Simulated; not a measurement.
# Thickness series of a Hf/GaN/TaC junction, part 7 of 7

How fast does the current through Hf/GaN/TaC fall with each added layer? The lower electrode is Hf hcp(0001), the upper one TaC rock salt(111); the barrier is GaN zinc blende(111) (whole bilayers). In the first transport cell, after relaxation, the nearest pair of electrode and barrier is Hf–N at 2.49 Å, at a slant, at the lower face and C–Ga at 2.46 Å, at a slant, at the upper one. All share a net of side 3.2 Å, which strains the lower electrode by +0.0 %, the upper one by +1.0 % and the barrier by -0.5 %, against typed lattice constants near PBE's. The first steps treat the bulk electrodes alone.

PBE DFT, plane waves, PAW files (the session's first sound run).

So far, transmission at the Fermi level (a spin, zone mean): step 5 (transmission over a wide range of energy) 0.00653; step 7 (conductance, 32 atoms) 0.00576; step 8 (conductance, atomic planes in the barrier 8, gap between the electrodes 12.15 Å) 0.00570; step 11 (conductance, atomic planes in the barrier 14, gap between the electrodes 20.1 Å) 0.00689; step 12 (conductance, atomic planes in the barrier 16, gap between the electrodes 22.75 Å) 0.00444.

**16. A check of the settings, 30 atoms**

This step: PBE DFT, plane waves, PAW files; ballistic transmission by layer matching between semi-infinite leads; changed: output.transmission.kmesh = [22, 22], output.transmission.kmesh = [22, 22].

System of this step: Hf/GaN/TaC. The cell holds 30 atoms: 11 Hf, 2 N, 2 Ga, 8 C and 7 Ta. Its edges and angles: a = 3.200 Å, b = 3.200 Å, c = 63.968 Å, α = 90.0°, β = 90.0°, γ = 120.0°. Regions: left electrode, 11 atoms (11 Hf); barrier, 4 atoms (2 N and 2 Ga); right electrode, 15 atoms (8 C and 7 Ta). Vacuum lies along c.

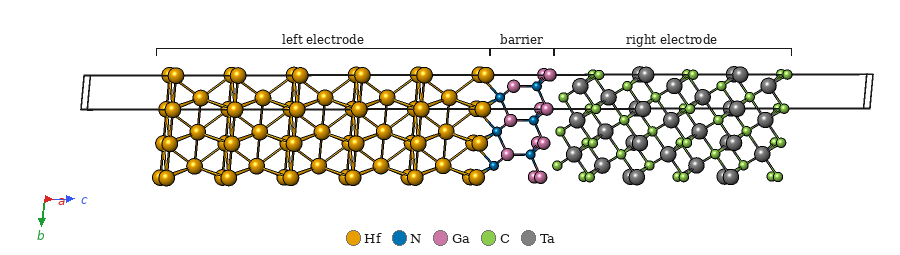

The cell of this step (hafnium orange, nitrogen blue, gallium pink, carbon green, tantalum grey). Bonds to atoms that aren't drawn are left out. 1×3×1 cells are drawn. Some periodic images of atoms are drawn too.

This run repeats an earlier one, its twin (the conductance run, 4 atomic planes between the electrodes), with one setting changed (output.transmission.kmesh; files written aside). It is meant to test whether the mesh across the current is converged. Where the input is shown as a difference, that is against the step before, not the twin.

input.yaml reads:

```yaml
crystal:
  lattice:
    - [3.2, 0.0, 0.0]
    - [-1.6, 2.7712812921, 0.0]
    - [0.0, 0.0, 63.9682797566]
  atoms:
    - { symbol: Hf, position: [0.0, 0.0, 0.1094292363] }
    - { symbol: Hf, position: [0.33333333, 0.66666667, 0.1491253106] }
    - { symbol: Hf, position: [0.0, 0.0, 0.188821385] }
    - { symbol: Hf, position: [0.33333333, 0.66666667, 0.2285174593] }
    - { symbol: Hf, position: [0.0, 0.0, 0.2682135337] }
    - { symbol: Hf, position: [0.33333333, 0.66666667, 0.307909608] }
    - { symbol: Hf, position: [0.0, 0.0, 0.3476056824] }
    - { symbol: Hf, position: [0.33333333, 0.66666667, 0.3873017567] }
    - { symbol: Hf, position: [0.0, 0.0, 0.426997831] }
    - { symbol: Hf, position: [0.33333333, 0.66666667, 0.4666939054] }
    - { symbol: Hf, position: [0.0, 0.0, 0.5055469108] }
    - { symbol: "N", position: [0.33333333, 0.66666667, 0.531607238] }
    - { symbol: Ga, position: [0.66666667, 0.33333333, 0.5449510394] }
    - { symbol: "N", position: [0.66666667, 0.33333333, 0.5745567186] }
    - { symbol: Ga, position: [0.0, 0.0, 0.587338274] }
    - { symbol: C, position: [0.33333333, 0.66666667, 0.6126204992] }
    - { symbol: Ta, position: [0.66666667, 0.33333333, 0.6300446808] }
    - { symbol: C, position: [0.0, 0.0, 0.6500851487] }
    - { symbol: Ta, position: [0.33333333, 0.66666667, 0.6701256166] }
    - { symbol: C, position: [0.66666667, 0.33333333, 0.6901660845] }
    - { symbol: Ta, position: [0.0, 0.0, 0.7102065524] }
    - { symbol: C, position: [0.33333333, 0.66666667, 0.7302470204] }
    - { symbol: Ta, position: [0.66666667, 0.33333333, 0.7502874883] }
    - { symbol: C, position: [0.0, 0.0, 0.7703279562] }
    - { symbol: Ta, position: [0.33333333, 0.66666667, 0.7903684241] }
    - { symbol: C, position: [0.66666667, 0.33333333, 0.810408892] }
    - { symbol: Ta, position: [0.0, 0.0, 0.83044936] }
    - { symbol: C, position: [0.33333333, 0.66666667, 0.8504898279] }
    - { symbol: Ta, position: [0.66666667, 0.33333333, 0.8705302958] }
    - { symbol: C, position: [0.0, 0.0, 0.8905707637] }
kpoints:
  mp_grid: { grid: [12, 12, 1] }
scf:
  occupations: { method: fermi_dirac, width: 0.1 }
  max_iter: 150
hamiltonian:
  xc: pbe
output:
  transmission:
    kmesh: [22, 22]
    e_range: [-0.26, 0.27]
    de: 0.0375
    leads: [[4, 6], [22, 24]]
```

On the command line:

```
> dft run input.yaml --threads 4 --pin off --max-ram 12288MiB --backend cpu --events-out ev --progress --plain --runs-dir out
```

Numbers of over 12 decimals in the logs are rounded to 6 here.

What it wrote:

```text
[...]
Crystal: 30 atoms, lattice volume = 567.277 Å³
Basis set: ecut = 420 eV, 11253 PW (Γ)
Bands: 267, of which v1, the nominal top of the filled ones, is band 223 counted from 1 (222 counted from 0)
Symmetry: 6 space group operations
[...]
k-points: 19 of 144 (time reversal used)
[...]
SCF iter   1: F=—  HF=-252807.779410 eV  |F-HF|=—  |Δ(HF+E_count)|=         —  Δρ=1.82e-2  dr2=3.14e2  ethr=1.77e-3  ⟨swp⟩=6.9  Hψ=20461  notcnv=0  defer=41
[...]
SCF iter  11: F=-252806.214968 eV  HF=-252806.214968 eV  |F-HF|=5.98e-8  |Δ(HF+E_count)|=   2.32e-8  Δρ=1.72e-6  dr2=7.29e-8  ethr=2.25e-11  ⟨swp⟩=13.1  Hψ=21694  notcnv=0
SCF 1 converged in 11 iterations: F = -252806.214968 eV  dr2 = 7.29e-8
[...]
transmission: 256 of 2548 steps passed
transmission: 513 of 2548 steps passed
[...]
transmission: 2548 of 2548 steps passed
SCF converged after 11 iterations
Free energy (F): -252806.214968 eV
[...]
Internal energy: -252805.656911 eV  (E = F + TS)
E sigma→0 (E₀):  -252805.935940 eV
Entropy (-TS):   -0.558056 eV (-18.602 meV/atom)
Fermi energy:    14.018694 eV
[...]
--- Band table (eV; the first three rows and the last of 19) ---
  k-point 0: bands = [... 219 lower, 14.2643, 14.2643, 14.3544, 14.4213, 14.5160, 14.5688, 14.7175, 14.8318, ... 40 higher]
  k-point 1: bands = [... 219 lower, 14.3557, 14.3599, 14.4365, 14.5860, 14.6506, 14.6805, 14.7139, 14.7326, ... 40 higher]
  k-point 2: bands = [... 219 lower, 14.0424, 14.0893, 14.1086, 14.2314, 14.3240, 14.3443, 14.4528, 14.4816, ... 40 higher]
  k-point 18: bands = [... 219 lower, 13.3908, 13.8461, 13.8750, 13.9068, 14.0128, 14.0168, 14.1719, 14.1879, ... 40 higher]
--- Transmission ---
  basis      : 85 plane waves across, 49 finite elements along
  points     : 52, standing for a mesh of 22 x 22
[...]
filled         : 28.2 meV under the level at which it is neutral
    channels       : 6.239669e-1 a spin
[...]
slowest decay  : 0.0595 /Å at (0.4091, 0.1364)
[...]
filled         : 16.8 meV under the level at which it is neutral
    channels       : 1.314050e0 a spin
[...]
slowest decay  : 0.1824 /Å at (0.3182, 0.3182)
  junction   : crystal 0 to crystal 1, 20.27 to 47.88 Å
    transmission   : 1.038366e-2 a spin
[...]
resistance     : 1.0885e-1 Ω µm² beyond half of each lead's own
```

Run time: 4.5 min. Hardware: 4 threads of Arm Neoverse V1, shared host; peak memory 4.3 GiB; 17 min of CPU time.

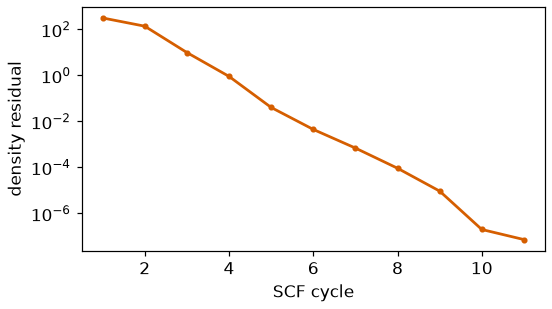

Residual by cycle in this run.

The run finished with changed settings (output.transmission.kmesh = [22, 22] and output.transmission.kmesh = [22, 22]); it serves as a test.

The conductance is 9.1e12 S/m² against 8.6e12 S/m² in the twin: a change of +5 %.

Side by side:

```csv
quantity,this run,sound run,difference
"transmission at the Fermi level (a spin, zone mean)",0.010384,0.010203,1.8e-4
channels of the lower lead,0.62397,0.67333,-0.0494
channels of the upper lead,1.3140,1.28,0.0340
ballistic conductance of the lower lead (S/m²),5.579e14,5.817e14,-2.4e13
ballistic conductance of the upper lead (S/m²),1.142e15,1.116e15,2.6e13
junction conductance (S/m²),9.076e12,8.605e12,4.7e11
resistance-area product beyond the leads (Ω um²),0.10885,0.11491,-0.00606
```

The two runs differ clearly in the channels of the lower lead: 0.624 against 0.673.

**17. Summary of results**

```
1/G at 6.85 Å gap : 0.116 Ω um²
1/G at 22.8 Å gap : 0.298 Ω um²
decay constant β  : 0.03 Å⁻¹
```

**Reading.** A fit of ln G against d gives β = 0.03 Å⁻¹, and step by step the slopes are 0.21, -0.00, -0.07, -0.03, 0.07 and 0.18 Å⁻¹. G changes little with thickness, so the layer is hardly a tunnel barrier here. At the Fermi level the layers of the barrier in the wide-window run (6 planes) hold from 0.0074 to 0.040 states an eV and atom. The program's largest error estimate on these conductances is 82 %, from the leads' potential steps, in the run that gave 3.4e12 S/m². In 7 of these 7 runs a lead's potential steps by more than 25 meV, which the program flags as too much. No spin-orbit coupling, phonons, disorder or image charges enter; the interfaces are ordered, one cell wide and lattice-matched by strain. Semilocal gaps are too small, which can bring a band edge of the barrier nearer to the Fermi level than it is.

[Logs are printed without paths, hosts, clocks, repeated set-up lines and the standing remarks that a program may print on its own settings, such as how far it seeks lower states.]

[Hosts, paths, dates, database ids (printed as entryN), source tags and the programs' standing remarks are cut or masked in the printed files.]
